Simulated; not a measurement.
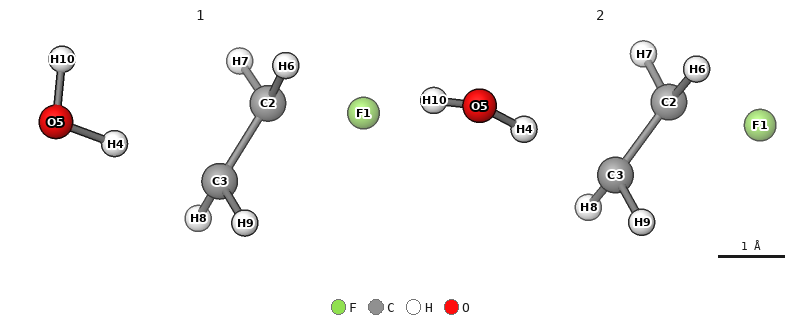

Two geometries of C2H6FO (charge −1) (started from a transition state, displaced along its imaginary mode), drawn at one scale. One is the start of a relaxation, the other its converged end. Style: ball-and-stick. Shown at a tilt.

These are results of RKS PBE0-D4/def2-TZVPD, not measurements. (force threshold 0.005 eV/Å; at most 200 steps)

Q: Which geometry has the lower energy?

A: Structure 1 is the relaxed one. Over 51 accepted moves (63 points after the start) the energy falls by 0.731 eV. The largest force component goes from 5.9 to 0.0035 eV/Å. The line search rejected the trial steps at points 3, 16, 17, 29, 30, 32, 34, 37 and more of the run, counted from 0. The forces were under the threshold at step 51 (counted from 0), but the run went on from there. H10 moves most after the best rigid fit: 0.87 Å. Largest moves by element: H 0.87 Å, O 0.47 Å, F 0.21 Å, C 0.12 Å. Among the contacts that change: H4–O5 0.865 → 1.028 Å, F1–C2 1.623 → 1.589 Å, C2–C3 1.400 → 1.419 Å. Bond angles that change, for instance: H4–O5–H10 106.5° → 102.2°. Cost: 3.9 min on 4 threads of Arm Neoverse N1 (shared host).
